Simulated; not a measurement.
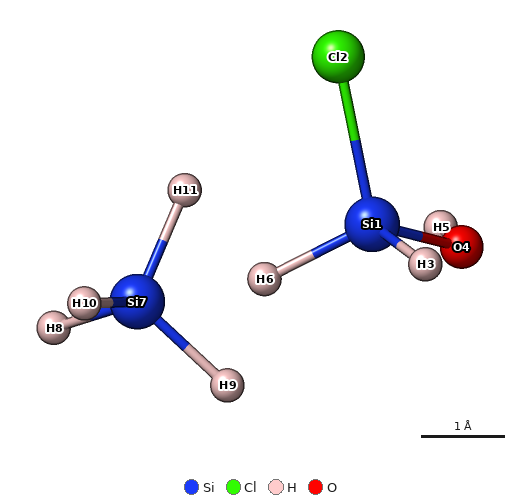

Figure 1. The structure as given in the input (ball-and-stick view, seen at a tilt; atoms are numbered from 1 in the order of the input). Bond lengths as drawn: Cl–Si 2.08 Å, H–O 0.97 Å, H–Si 1.48 to 1.49 Å and O–Si 1.65 Å.

Si2H7ClO: nudged elastic band (part 1 of 2)

- system: Si2H7ClO
- method: RKS B3LYP-D4/def2-SVP

The run did not end well. It belongs to a series of runs on one base structure; here: band between the two ends.

The input
```yaml
crystal:
  periodic: [false, false, false]
  atoms:
    - { symbol: Si, position_ang: [-0.268998, 0.522199, 0.009611] }
    - { symbol: Cl, position_ang: [-0.854697, 1.009199, 1.947137] }
    - { symbol: H, position_ang: [1.178407, 0.781844, -0.136002] }
    - { symbol: O, position_ang: [-1.02429, 1.486591, -1.102915] }
    - { symbol: H, position_ang: [-1.986247, 1.441077, -1.167998] }
    - { symbol: H, position_ang: [-0.6121, -0.912933, -0.177835] }
    - { symbol: Si, position_ang: [1.70444, -2.669069, 1.29552] }
    - { symbol: H, position_ang: [0.604129, -3.622993, 0.978574] }
    - { symbol: H, position_ang: [2.263265, -2.121769, 0.026376] }
    - { symbol: H, position_ang: [2.779876, -3.374361, 2.048257] }
    - { symbol: H, position_ang: [1.167314, -1.549582, 2.118674] }
basis:
  gaussian: { orbitals: def2-SVP }
hamiltonian:
  xc: b3lyp
  dispersion: d4
neb:
  order_check: false
  images: 5
  f_tol: 0.03
  max_iterations: 60
  final_atoms:
    - { symbol: Si, position_ang: [0.36403497, -0.29402337, -0.76472354] }
    - { symbol: Cl, position_ang: [-0.48519322, -0.23008289, 3.03548878] }
    - { symbol: H, position_ang: [1.44280874, 0.6220053, -1.26049749] }
    - { symbol: O, position_ang: [-0.75500786, 0.53773115, 0.16873737] }
    - { symbol: H, position_ang: [-1.19796707, 1.28577043, -0.24967589] }
    - { symbol: H, position_ang: [-0.28528801, -0.88751739, -1.97895817] }
    - { symbol: Si, position_ang: [1.32482943, -2.01792215, 0.50770729] }
    - { symbol: H, position_ang: [0.29264486, -2.92727785, 1.08175555] }
    - { symbol: H, position_ang: [2.17227434, -2.81214045, -0.43735942] }
    - { symbol: H, position_ang: [2.2062036, -1.49881562, 1.59142433] }
    - { symbol: H, position_ang: [-0.12824079, -0.78752416, 4.1455002] }
  initial_path:
    images:
      - { positions_ang: [[-0.268998, 0.522199, 0.009611], [-0.854697, 1.009199, 1.947137], [1.178407, 0.781844, -0.136002], [-1.02429, 1.486591, -1.102915], [-1.986247, 1.441077, -1.167998], [-0.6121, -0.912933, -0.177835], [1.70444, -2.669069, 1.29552], [0.604129, -3.622993, 0.978574], [2.263265, -2.121769, 0.026376], [2.779876, -3.374361, 2.048257], [1.167314, -1.549582, 2.118674]] }
      - { positions_ang: [[-0.17789599, 0.34797494, 0.00495804], [-0.57696349, 0.67231873, 2.1232639], [1.24763495, 0.52182804, -0.24939969], [-0.94392787, 1.4475435, -0.92575588], [-1.9035937, 1.33981435, -1.04662487], [-0.63356363, -1.0061955, -0.28459801], [1.57439067, -2.44474419, 1.13139564], [0.56899595, -3.48195596, 0.87637723], [2.35088195, -2.12796576, 0.0181694], [2.41259899, -2.8514969, 2.10026536], [1.03254117, -1.42691826, 2.09134788]] }
      - { positions_ang: [[-0.08679398, 0.17375088, 0.00030509], [-0.29922998, 0.33543847, 2.29939079], [1.3168629, 0.26181208, -0.36279737], [-0.86356575, 1.40849601, -0.74859677], [-1.82094039, 1.23855171, -0.92525174], [-0.65502726, -1.099458, -0.39136102], [1.44434133, -2.22041938, 0.96727128], [0.53386291, -3.34091892, 0.77418046], [2.43849889, -2.13416252, 0.0099628], [2.04532198, -2.3286328, 2.15227371], [0.89776835, -1.30425452, 2.06402176]] }
      - { positions_ang: [[0.00430802, -0.00047319, -0.00434787], [-0.02149647, -0.0014418, 2.47551769], [1.38609084, 0.00179613, -0.47619506], [-0.78320362, 1.36944851, -0.57143765], [-1.73828709, 1.13728906, -0.8038786], [-0.67649088, -1.19272049, -0.49812403], [1.314292, -1.99609457, 0.80314691], [0.49872986, -3.19988188, 0.67198369], [2.52611584, -2.14035928, 0.0017562], [1.67804498, -1.80576869, 2.20428207], [0.76299552, -1.18159079, 2.03669564]] }
      - { positions_ang: [[0.124217, -0.09832325, -0.25780643], [-0.17606206, -0.0776555, 2.66217472], [1.40499681, 0.20853252, -0.7376292], [-0.77380503, 1.09220939, -0.32471264], [-1.55818042, 1.18678285, -0.61914437], [-0.54608993, -1.09098613, -0.99173541], [1.31780448, -2.00337043, 0.70466704], [0.43003486, -3.10901387, 0.80857431], [2.40816867, -2.36428634, -0.14461567], [1.85409785, -1.703451, 1.99999616], [0.46591675, -1.05023524, 2.7396305]] }
      - { positions_ang: [[0.24412599, -0.19617331, -0.51126499], [-0.33062764, -0.15386919, 2.84883175], [1.42390278, 0.41526891, -0.99906335], [-0.76440645, 0.81497027, -0.07798764], [-1.37807374, 1.23627664, -0.43441013], [-0.41568897, -0.98925176, -1.48534679], [1.32131696, -2.01064629, 0.60618717], [0.36133986, -3.01814586, 0.94516493], [2.29022151, -2.58821339, -0.29098754], [2.03015073, -1.60113331, 1.79571024], [0.16883798, -0.9188797, 3.44256535]] }
      - { positions_ang: [[0.36403497, -0.29402337, -0.76472354], [-0.48519322, -0.23008289, 3.03548878], [1.44280874, 0.6220053, -1.26049749], [-0.75500786, 0.53773115, 0.16873737], [-1.19796707, 1.28577043, -0.24967589], [-0.28528801, -0.88751739, -1.97895817], [1.32482943, -2.01792215, 0.50770729], [0.29264486, -2.92727785, 1.08175555], [2.17227434, -2.81214045, -0.43735942], [2.2062036, -1.49881562, 1.59142433], [-0.12824079, -0.78752416, 4.1455002]] }
```

Launched with:
```bash
dft run input.yaml --threads 2 --pin off --max-ram 3072MiB --backend cpu --events-out ev --progress --plain --runs-dir out
```

What the program printed
```
Engine: dft, x86_64-unknown-linux-gnu
Functional definition: B3LYP
  parameter a0 = 0.2
  parameter ax = 0.72
  parameter ac = 0.81
  exchange = (1 - a0 - ax)*slater_x + ax*b88_x + a0*exact_x
  correlation = (1 - ac)*vwn_rpa_c + ac*lyp_c
1050 factors; integrals over basis functions are off by at most 2.2e-4 eV
mean field evaluation 1: about -30427.6315 eV, gradient 4.9e1 eV
mean field evaluation 2: about -30417.8071 eV, gradient 8.7e1 eV
mean field evaluation 4: about -30431.9306 eV, gradient 2.0e0 eV
mean field evaluation 8: about -30431.9388 eV, gradient 1.3e-1 eV
mean field -30431.93885079 eV, -1118.3531252575 hartree, gradient 2.2e-5 eV, S^2 0.000000; 0 other end points of the search recorded, 0 dependent functions left out
the calculation of the forces begins
reference -30431.93913857 eV, -1118.3531358332 hartree; 30, 30 occupied and 73, 73 virtual orbitals, 1050 factors
1056 factors; integrals over basis functions are off by at most 5.9e-4 eV
mean field evaluation 16: about -30426.4312 eV, gradient 4.9e1 eV
mean field -30430.77167547 eV, -1118.3102323556 hartree, gradient 3.2e-5 eV, S^2 0.000000; 0 other end points of the search recorded, 0 dependent functions left out
[... from here on the field's lines of each further geometry are left out, up to the last ...]
NEB iter   1: max|band force component| = 9.043e0 eV/Å  barrier→ = 5.4141 eV  barrier← = 4.2852 eV  Δτ_max = 0.2000 Å  (167 SCF iters)
NEB iter   2: max|band force component| = 3.469e0 eV/Å  barrier→ = 3.9947 eV  barrier← = 2.8659 eV  Δτ_max = 0.1993 Å  (136 SCF iters)
NEB iter   3: max|band force component| = 1.858e0 eV/Å  barrier→ = 3.3490 eV  barrier← = 2.2202 eV  Δτ_max = 0.1991 Å  (131 SCF iters)
NEB iter   4: max|band force component| = 1.841e0 eV/Å  barrier→ = 2.9862 eV  barrier← = 1.8573 eV  Δτ_max = 0.1001 Å  (131 SCF iters)
NEB iter   5: max|band force component| = 8.372e-1 eV/Å  barrier→ = 2.8168 eV  barrier← = 1.6879 eV  Δτ_max = 0.1996 Å  (123 SCF iters)
NEB iter   6: max|band force component| = 9.151e-1 eV/Å  barrier→ = 2.6695 eV  barrier← = 1.5407 eV  Δτ_max = 0.1016 Å  (125 SCF iters)
NEB iter   7: max|band force component| = 1.233e0 eV/Å  barrier→ = 2.5327 eV  barrier← = 1.4038 eV  Δτ_max = 0.0508 Å  (123 SCF iters)
NEB iter   8: max|band force component| = 7.404e-1 eV/Å  barrier→ = 2.4272 eV  barrier← = 1.2983 eV  Δτ_max = 0.0502 Å  (115 SCF iters)
NEB iter   9: max|band force component| = 6.215e-1 eV/Å  barrier→ = 2.3494 eV  barrier← = 1.2206 eV  CI = image 3  Δτ_max = 0.1019 Å  (115 SCF iters)
NEB iter  10: max|band force component| = 6.390e-1 eV/Å  barrier→ = 2.4068 eV  barrier← = 1.2779 eV  CI = image 3  Δτ_max = 0.2000 Å  (120 SCF iters)
NEB iter  11: max|band force component| = 2.816e0 eV/Å  barrier→ = 2.3475 eV  barrier← = 1.2186 eV  CI = image 3  Δτ_max = 0.1014 Å  (125 SCF iters)
NEB iter  12: max|band force component| = 6.632e-1 eV/Å  barrier→ = 2.2933 eV  barrier← = 1.1644 eV  CI = image 3  Δτ_max = 0.2000 Å  (118 SCF iters)
NEB iter  13: max|band force component| = 6.645e-1 eV/Å  barrier→ = 2.1922 eV  barrier← = 1.0634 eV  CI = image 3  Δτ_max = 0.2000 Å  (127 SCF iters)
NEB iter  14: max|band force component| = 8.514e-1 eV/Å  barrier→ = 2.0940 eV  barrier← = 0.9652 eV  CI = image 3  Δτ_max = 0.2000 Å  (127 SCF iters)
NEB iter  15: max|band force component| = 8.610e-1 eV/Å  barrier→ = 2.1799 eV  barrier← = 1.0511 eV  CI = image 3  Δτ_max = 0.2000 Å  (128 SCF iters)
NEB iter  16: max|band force component| = 5.392e-1 eV/Å  barrier→ = 2.5620 eV  barrier← = 1.4332 eV  CI = image 3  Δτ_max = 0.2000 Å  (129 SCF iters)
NEB iter  17: max|band force component| = 5.718e-1 eV/Å  barrier→ = 2.5592 eV  barrier← = 1.4304 eV  CI = image 3  Δτ_max = 0.1974 Å  (128 SCF iters)
NEB iter  18: max|band force component| = 3.874e-1 eV/Å  barrier→ = 2.4569 eV  barrier← = 1.3280 eV  CI = image 3  Δτ_max = 0.2000 Å  (122 SCF iters)
NEB iter  19: max|band force component| = 4.645e-1 eV/Å  barrier→ = 2.4406 eV  barrier← = 1.3117 eV  CI = image 3  Δτ_max = 0.1010 Å  (124 SCF iters)
NEB iter  20: max|band force component| = 5.647e-1 eV/Å  barrier→ = 2.4186 eV  barrier← = 1.2898 eV  CI = image 3  Δτ_max = 0.0500 Å  (123 SCF iters)
NEB iter  21: max|band force component| = 3.879e-1 eV/Å  barrier→ = 2.4060 eV  barrier← = 1.2772 eV  CI = image 3  Δτ_max = 0.0503 Å  (115 SCF iters)
NEB iter  22: max|band force component| = 1.843e-1 eV/Å  barrier→ = 2.3983 eV  barrier← = 1.2694 eV  CI = image 3  Δτ_max = 0.1000 Å  (114 SCF iters)
NEB iter  23: max|band force component| = 1.611e-1 eV/Å  barrier→ = 2.3944 eV  barrier← = 1.2656 eV  CI = image 3  Δτ_max = 0.0998 Å  (114 SCF iters)
NEB iter  24: max|band force component| = 2.825e-1 eV/Å  barrier→ = 2.3934 eV  barrier← = 1.2646 eV  CI = image 3  Δτ_max = 0.0500 Å  (119 SCF iters)
NEB iter  25: max|band force component| = 2.542e-1 eV/Å  barrier→ = 2.3936 eV  barrier← = 1.2647 eV  CI = image 3  Δτ_max = 0.0499 Å  (115 SCF iters)
NEB iter  26: max|band force component| = 1.261e-1 eV/Å  barrier→ = 2.3935 eV  barrier← = 1.2646 eV  CI = image 3  Δτ_max = 0.0500 Å  (113 SCF iters)
NEB iter  27: max|band force component| = 8.273e-2 eV/Å  barrier→ = 2.3934 eV  barrier← = 1.2646 eV  CI = image 3  Δτ_max = 0.0500 Å  (110 SCF iters)
NEB iter  28: max|band force component| = 1.126e-1 eV/Å  barrier→ = 2.3934 eV  barrier← = 1.2646 eV  CI = image 3  Δτ_max = 0.0249 Å  (111 SCF iters)
NEB iter  29: max|band force component| = 6.221e-2 eV/Å  barrier→ = 2.3934 eV  barrier← = 1.2645 eV  CI = image 3  Δτ_max = 0.0250 Å  (105 SCF iters)
NEB iter  30: max|band force component| = 5.450e-2 eV/Å  barrier→ = 2.3934 eV  barrier← = 1.2645 eV  CI = image 3  Δτ_max = 0.0249 Å  (105 SCF iters)
NEB iter  31: max|band force component| = 5.209e-2 eV/Å  barrier→ = 2.3934 eV  barrier← = 1.2645 eV  CI = image 3  Δτ_max = 0.0249 Å  (104 SCF iters)
NEB iter  32: max|band force component| = 4.470e-2 eV/Å  barrier→ = 2.3934 eV  barrier← = 1.2645 eV  CI = image 3  Δτ_max = 0.0500 Å  (106 SCF iters)
NEB iter  33: max|band force component| = 3.868e-2 eV/Å  barrier→ = 2.3934 eV  barrier← = 1.2645 eV  CI = image 3  Δτ_max = 0.0500 Å  (105 SCF iters)
NEB iter  34: max|band force component| = 4.728e-2 eV/Å  barrier→ = 2.3934 eV  barrier← = 1.2645 eV  CI = image 3  Δτ_max = 0.0250 Å  (109 SCF iters)
NEB iter  35: max|band force component| = 4.604e-2 eV/Å  barrier→ = 2.3934 eV  barrier← = 1.2645 eV  CI = image 3  Δτ_max = 0.0250 Å  (106 SCF iters)
NEB iter  36: max|band force component| = 4.819e-2 eV/Å  barrier→ = 2.3934 eV  barrier← = 1.2645 eV  CI = image 3  Δτ_max = 0.0250 Å  (108 SCF iters)
NEB iter  37: max|band force component| = 4.660e-2 eV/Å  barrier→ = 2.3934 eV  barrier← = 1.2645 eV  CI = image 3  Δτ_max = 0.0250 Å  (105 SCF iters)
NEB iter  38: max|band force component| = 4.501e-2 eV/Å  barrier→ = 2.3934 eV  barrier← = 1.2645 eV  CI = image 3  Δτ_max = 0.0250 Å  (108 SCF iters)
NEB iter  39: max|band force component| = 4.738e-2 eV/Å  barrier→ = 2.3934 eV  barrier← = 1.2645 eV  CI = image 3  Δτ_max = 0.0250 Å  (106 SCF iters)
NEB iter  40: max|band force component| = 4.946e-2 eV/Å  barrier→ = 2.3934 eV  barrier← = 1.2645 eV  CI = image 3  Δτ_max = 0.0500 Å  (108 SCF iters)
NEB iter  41: max|band force component| = 5.332e-2 eV/Å  barrier→ = 2.3934 eV  barrier← = 1.2645 eV  CI = image 3  Δτ_max = 0.0500 Å  (106 SCF iters)
NEB iter  42: max|band force component| = 5.496e-2 eV/Å  barrier→ = 2.3934 eV  barrier← = 1.2645 eV  CI = image 3  Δτ_max = 0.0250 Å  (107 SCF iters)
NEB iter  43: max|band force component| = 5.208e-2 eV/Å  barrier→ = 2.3934 eV  barrier← = 1.2645 eV  CI = image 3  Δτ_max = 0.0250 Å  (104 SCF iters)
NEB iter  44: max|band force component| = 5.597e-2 eV/Å  barrier→ = 2.3934 eV  barrier← = 1.2645 eV  CI = image 3  Δτ_max = 0.0250 Å  (105 SCF iters)
NEB iter  45: max|band force component| = 5.447e-2 eV/Å  barrier→ = 2.3934 eV  barrier← = 1.2645 eV  CI = image 3  Δτ_max = 0.0500 Å  (107 SCF iters)
NEB iter  46: max|band force component| = 5.706e-2 eV/Å  barrier→ = 2.3934 eV  barrier← = 1.2645 eV  CI = image 3  Δτ_max = 0.1000 Å  (107 SCF iters)
NEB iter  47: max|band force component| = 7.182e-2 eV/Å  barrier→ = 2.3934 eV  barrier← = 1.2645 eV  CI = image 3  Δτ_max = 0.0500 Å  (108 SCF iters)
NEB iter  48: max|band force component| = 7.531e-2 eV/Å  barrier→ = 2.3934 eV  barrier← = 1.2645 eV  CI = image 3  Δτ_max = 0.0250 Å  (109 SCF iters)
NEB iter  49: max|band force component| = 6.806e-2 eV/Å  barrier→ = 2.3934 eV  barrier← = 1.2645 eV  CI = image 3  Δτ_max = 0.0250 Å  (108 SCF iters)
NEB iter  50: max|band force component| = 6.610e-2 eV/Å  barrier→ = 2.3934 eV  barrier← = 1.2645 eV  CI = image 3  Δτ_max = 0.0250 Å  (108 SCF iters)
NEB iter  51: max|band force component| = 6.949e-2 eV/Å  barrier→ = 2.3934 eV  barrier← = 1.2645 eV  CI = image 3  Δτ_max = 0.0499 Å  (108 SCF iters)
NEB iter  52: max|band force component| = 7.257e-2 eV/Å  barrier→ = 2.3934 eV  barrier← = 1.2645 eV  CI = image 3  Δτ_max = 0.0999 Å  (108 SCF iters)
NEB iter  53: max|band force component| = 8.389e-2 eV/Å  barrier→ = 2.3934 eV  barrier← = 1.2645 eV  CI = image 3  Δτ_max = 0.1001 Å  (110 SCF iters)
NEB iter  54: max|band force component| = 9.215e-2 eV/Å  barrier→ = 2.3934 eV  barrier← = 1.2645 eV  CI = image 3  Δτ_max = 0.0501 Å  (110 SCF iters)
NEB iter  55: max|band force component| = 8.424e-2 eV/Å  barrier→ = 2.3934 eV  barrier← = 1.2645 eV  CI = image 3  Δτ_max = 0.0501 Å  (107 SCF iters)
NEB iter  56: max|band force component| = 8.012e-2 eV/Å  barrier→ = 2.3934 eV  barrier← = 1.2645 eV  CI = image 3  Δτ_max = 0.0251 Å  (107 SCF iters)
NEB iter  57: max|band force component| = 7.091e-2 eV/Å  barrier→ = 2.3934 eV  barrier← = 1.2645 eV  CI = image 3  Δτ_max = 0.0250 Å  (107 SCF iters)
NEB iter  58: max|band force component| = 6.886e-2 eV/Å  barrier→ = 2.3934 eV  barrier← = 1.2645 eV  CI = image 3  Δτ_max = 0.0250 Å  (107 SCF iters)
NEB iter  59: max|band force component| = 5.226e-2 eV/Å  barrier→ = 2.3934 eV  barrier← = 1.2645 eV  CI = image 3  Δτ_max = 0.0501 Å  (108 SCF iters)
the calculation of the forces begins
reference -30431.02973644 eV, -1118.3197159214 hartree; 30, 30 occupied and 73, 73 virtual orbitals, 1053 factors
these checks for a lower state are left out or cut short: starts, cluster_reference, orbital_swaps, neighbouring_geometries, increment
1053 factors; integrals over basis functions are off by at most 8.4e-4 eV
mean field -30430.98669207 eV, -1118.3181340700 hartree, gradient 4.0e-5 eV, S^2 0.000000; 0 other end points of the search recorded, 0 dependent functions left out
the calculation of the forces begins
reference -30430.98696976 eV, -1118.3181442750 hartree; 30, 30 occupied and 73, 73 virtual orbitals, 1053 factors
NEB iter  60: max|band force component| = 4.986e-2 eV/Å  barrier→ = 2.3934 eV  barrier← = 1.2645 eV  CI = image 3  Δτ_max = 0.0500 Å  (105 SCF iters)
```

Run time: the B3LYP-D4/def2-SVP path search behind this (11 atoms in its input) lasted 36 min of wall time on 2 threads of Intel Xeon at 2.5 GHz (Skylake/Cascade Lake), with a peak memory of 0.26 GiB. The host was shared, so the time is rough. The program was a development build.
